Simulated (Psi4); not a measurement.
# GeSiH6 (SMILES [SiH3][GeH3]): r2SCAN/cc-pVDZ

What is the vertical singlet–triplet gap of GeSiH6 at r2SCAN/cc-pVDZ? 

The results are computed with Psi4 1.11.

5 further runs of the same task are left out: 4 that didn't finish, 1 set aside as unsound or not needed. Runs told in other sessions of the task aren't counted.

### Step 1. The system as given

The species is GeSiH6 (8 atoms), meant as a singlet with charge 0. SMILES: `[SiH3][GeH3]`. The coordinates come from a PBE0-D4/def2-TZVP relaxation.

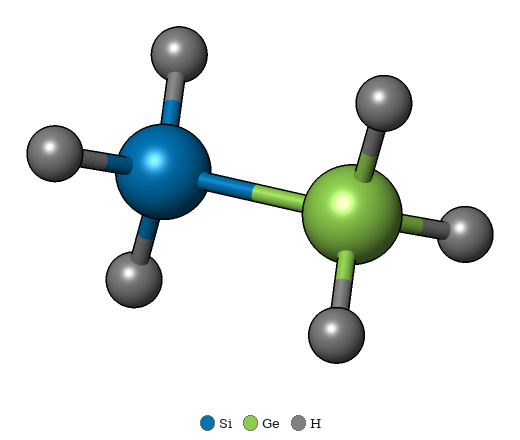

The structure, seen from a chosen angle (silicon blue, germanium green, hydrogen grey).

### Step 2. Energy and forces at r2SCAN/cc-pVDZ

geh6si.xyz

```xyz
8
GeH6Si
Si    -0.516700     0.386500    -1.010200
Ge     0.529700    -0.393800     0.977400
H     -1.894900     0.857200    -0.710900
H     -0.590800    -0.708400    -2.013300
H      0.260800     1.514500    -1.587400
H      0.619100     0.733600     2.019400
H      1.954300    -0.890500     0.679100
H     -0.269300    -1.556200     1.590100
```

geh6si_ase.py

```python
import numpy as np
from ase.calculators.psi4 import Psi4
from ase.io import read

atoms = read('geh6si.xyz')
calc = Psi4(atoms=atoms, method='r2scan', basis='cc-pVDZ', memory='2200MB', num_threads=1, charge=0, multiplicity=1, label='geh6si')
calc.psi4.set_options({'puream': True, 'e_convergence': 1e-09, 'd_convergence': 1e-08, 'scf_type': 'pk', 'dft_radial_points': 99, 'dft_spherical_points': 590})
atoms.calc = calc

forces = atoms.get_forces()
print(f'energy: {atoms.get_potential_energy():.6f} eV')
print('forces / eV A^-1')
print(np.round(forces, 5))
```

The run is started by

```bash
$ python geh6si_ase.py
```

geh6si.dat:

```text
[...]
  Running in c1 symmetry.
[...]
  Nuclear repulsion =  172.848354194366692
[...]
  Multiplicity = 1
[...]
  Nalpha       = 26
  Nbeta        = 26
[...]
    Number of basis functions: 75
[...]
   @RKS iter   1: -2369.17741916969089   -2.67174e+00   1.60211e-02 DIIS/ADIIS
[...]
   @RKS iter  10: -2370.00602222031603   -6.82121e-12   5.58834e-09 DIIS
[...]
    Orbital Energies [Eh]
    ---------------------
    Doubly Occupied:
       1A   -398.201073     2A    -65.842505     3A    -49.639934
       4A    -44.130865     5A    -44.130693     6A    -44.130693
       7A     -6.178668     8A     -5.212110     9A     -4.328805
      10A     -4.328647    11A     -4.328647    12A     -3.554048
      13A     -3.553544    14A     -3.553544    15A     -1.137131
      16A     -1.137130    17A     -1.135967    18A     -1.134423
      19A     -1.134423    20A     -0.546470    21A     -0.482012
      22A     -0.336318    23A     -0.336299    24A     -0.309563
      25A     -0.309541    26A     -0.273490
[...]
  @RKS Final Energy: -2370.00602222031603
   => Energetics <=
    Nuclear Repulsion Energy =            172.8483541943666921
    One-Electron Energy =               -3643.3828031494931565
    Two-Electron Energy =                1202.5977687308079567
    DFT Exchange-Correlation Energy =    -102.0693419959974193
    Empirical Dispersion Energy =           0.0000000000000000
    VV10 Nonlocal Energy =                  0.0000000000000000
    Total Energy =                      -2370.0060222203160265
[...]
 Multipole Moments:
 ------------------------------------------------------------------------------------
     Multipole            Electronic (a.u.)      Nuclear  (a.u.)        Total (a.u.)
 ------------------------------------------------------------------------------------
 L = 1.  Multiply by 2.5417464519 to convert [e a0] to [Debye]
 Dipole X            :          4.0320807           -4.0468023           -0.0147217
 Dipole Y            :         -3.0090304            3.0197182            0.0106878
 Dipole Z            :          7.6598335           -7.6876906           -0.0278571
 Magnitude           :                                                    0.0332712
[...]
  -Total Gradient:
     Atom            X                  Y                   Z
    ------   -----------------  -----------------  -----------------
       1       -0.001414950256     0.001133762820    -0.002833106869
       2       -0.000109907260     0.000078439983    -0.000119771405
       3        0.003685288374    -0.001265868806    -0.000779335416
       4        0.000200441183     0.002924364458     0.002685550447
       5       -0.002102868071    -0.003055699297     0.001584979803
       6       -0.000070238181    -0.000092827152    -0.000254499376
       7       -0.000206754888     0.000097169781    -0.000097917825
       8        0.000029251526     0.000174357971    -0.000170875383
[...]
```

Standard output:

```text
energy: -64491.148751 eV
forces / eV A^-1
[[ 0.07276 -0.0583   0.14568]
 [ 0.00565 -0.00403  0.00616]
 [-0.18951  0.06509  0.04008]
 [-0.01031 -0.15038 -0.1381 ]
 [ 0.10813  0.15713 -0.0815 ]
 [ 0.00361  0.00477  0.01309]
 [ 0.01063 -0.005    0.00504]
 [-0.0015  -0.00897  0.00879]]
```

Wall time 50 s (1 thread of Intel Xeon 6975P-C (Granite Rapids), shared host); peak memory 1.6 GiB.

### Step 3. The triplet: the energy at U-r2SCAN/cc-pVDZ

input.in

```
memory 2.2 GB

molecule mol {
  0 3
  Si
  Ge 1 r2
  H 1 r3 2 a3
  H 1 r4 3 a4 2 d4
  H 1 r5 4 a5 3 d5
  H 2 r6 1 a6 5 d6
  H 2 r7 6 a7 1 d7
  H 2 r8 6 a8 7 d8

  r2 = 2.377893
  r3 = 1.4868
  a3 = 110.09232
  r4 = 1.486777
  a4 = 108.82988
  d4 = 120.79651
  r5 = 1.486624
  a5 = 108.83762
  d5 = -118.46533
  r6 = 1.537786
  a6 = 110.57223
  d6 = 59.65326
  r7 = 1.537914
  a7 = 108.322
  d7 = 121.31611
  r8 = 1.537848
  a8 = 108.32378
  d8 = 117.29583
  symmetry c1
  no_reorient
  no_com
}

set {
  basis cc-pVDZ
  reference uks
  puream true
  e_convergence 1e-09
  d_convergence 1e-08
  scf_type pk
  dft_radial_points 99
  dft_spherical_points 590
  maxiter 100
}

result, w = energy('r2scan', return_wfn=True)
oeprop(w, 'QUADRUPOLE', 'MAYER_INDICES', 'MULLIKEN_CHARGES')
```

The run is started by

```bash
$ psi4 -n 1 input.in input.out
```

input.out:

```text
[...]
  Running in c1 symmetry.
[...]
  Nuclear repulsion =  172.848351549781398
[...]
  Multiplicity = 3
[...]
  Nalpha       = 27
  Nbeta        = 25
[...]
    Number of basis functions: 75
[...]
   @UKS iter   1: -2368.75515945648658   -2.24948e+00   1.65093e-02 ADIIS/DIIS
[...]
   @UKS iter  33: -2369.75995361751302   -4.54747e-12   2.29846e-09 DIIS
[...]
   @S^2 Observed:                2.006559535E+00
[...]
    Orbital Energies [Eh]
    ---------------------
    Alpha Occupied:
       1A   -398.234460     2A    -65.880550     3A    -49.672033
       4A    -44.164967     5A    -44.162531     6A    -44.161772
       7A     -6.213428     8A     -5.245075     9A     -4.370099
      10A     -4.361582    11A     -4.358969    12A     -3.593348
      13A     -3.585410    14A     -3.583701    15A     -1.176797
      16A     -1.174564    17A     -1.172616    18A     -1.165739
      19A     -1.165526    20A     -0.588051    21A     -0.503376
      22A     -0.357555    23A     -0.353265    24A     -0.333572
      25A     -0.325910    26A     -0.325765    27A     -0.041468
    Alpha Virtual:
[...]
  @UKS Final Energy: -2369.75995361751302
   => Energetics <=
    Nuclear Repulsion Energy =            172.8483515497813983
    One-Electron Energy =               -3641.6709711919193069
    Two-Electron Energy =                1201.1123656712038610
    DFT Exchange-Correlation Energy =    -102.0496996465788584
    Empirical Dispersion Energy =           0.0000000000000000
    VV10 Nonlocal Energy =                  0.0000000000000000
    Total Energy =                      -2369.7599536175130197
  UHF NO Occupations:
  HONO-2 :   25  A 1.9985494
  HONO-1 :   26  A 1.0000000
[...]
 Multipole Moments:
 ------------------------------------------------------------------------------------
     Multipole            Electronic (a.u.)      Nuclear  (a.u.)        Total (a.u.)
 ------------------------------------------------------------------------------------
 L = 1.  Multiply by 2.5417464519 to convert [e a0] to [Debye]
 Dipole X            :         -0.0026061            0.0016931           -0.0009130
 Dipole Y            :          0.0297517           -0.0000468            0.0297048
 Dipole Z            :          9.3137853           -9.1976027            0.1161826
 Magnitude           :                                                    0.1199234
 L = 2.  Multiply by 1.3450342976 to convert [e a0^2] to [Debye ang]
 Quadrupole XX       :        -48.6490555           21.5417811          -27.1072744
 Quadrupole XY       :          0.0058256            0.0000813            0.0059069
[...]
  Mulliken Charges: (a.u.)
   Center  Symbol    Alpha    Beta     Spin     Total
       1    SI     7.37521  6.57536  0.79985  0.04943
       2    GE    16.30707 15.61026  0.69681  0.08267
       3     H     0.58400  0.44046  0.14354 -0.02446
       4     H     0.52972  0.49269  0.03702 -0.02241
       5     H     0.52932  0.49266  0.03666 -0.02199
       6     H     0.54625  0.47769  0.06856 -0.02395
       7     H     0.57999  0.43419  0.14580 -0.01418
       8     H     0.54843  0.47667  0.07175 -0.02510
   Total alpha = 27.00000, Total beta = 25.00000, Total charge = -0.00000
[...]
```

Run time: 91 s. Hardware: 1 thread of Intel Xeon 6975P-C (Granite Rapids), shared host; peak memory 1.6 GiB.

### Step 4. Results

At r2SCAN/cc-pVDZ:

| quantity | value |
| --- | --- |
| singlet: total energy | -2370.00602 Eh |
| singlet: dipole moment | 0.08 D |
| singlet: HOMO energy | -7.44 eV |
| singlet: LUMO energy | 0.17 eV |
| singlet: HOMO–LUMO gap | 7.61 eV |
| singlet: largest force on an atom | 0.207 eV/Å |
| triplet: total energy | -2369.75995 Eh |
| triplet: dipole moment | 0.30 D |
| triplet: HOMO energy (highest over α and β) | -1.13 eV |
| triplet: ⟨S²⟩ | 2.007 |
| vertical energy of the triplet above the singlet | 6.696 eV |

**Reading.** At this shape the triplet lies 6.70 eV (154 kcal/mol) above the singlet.
